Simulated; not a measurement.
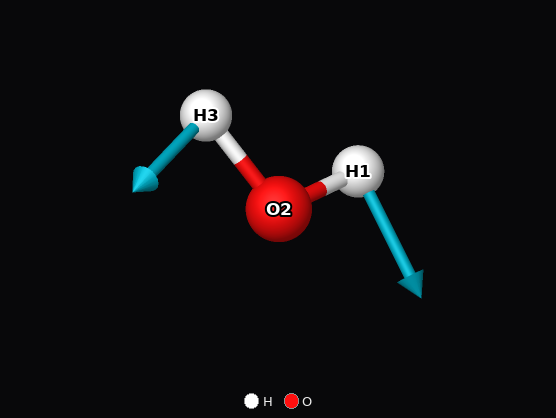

The arrows show one normal mode. Harmonic vibrations computed with RKS PBE0-D4/def2-TZVP at a stationary point of the same level.

What kind of motion is it?

Mostly H–O–H bending.

At what wavenumber does it lie?

1623 cm⁻¹; it is mode 1 of 3 counted from the lowest.

The PBE0-D4/def2-TZVP vibrational analysis behind this (3 atoms in its input) took 0.45 s on 8 threads of Arm Neoverse V2. The host was shared, so the time is rough. The program was a development build.
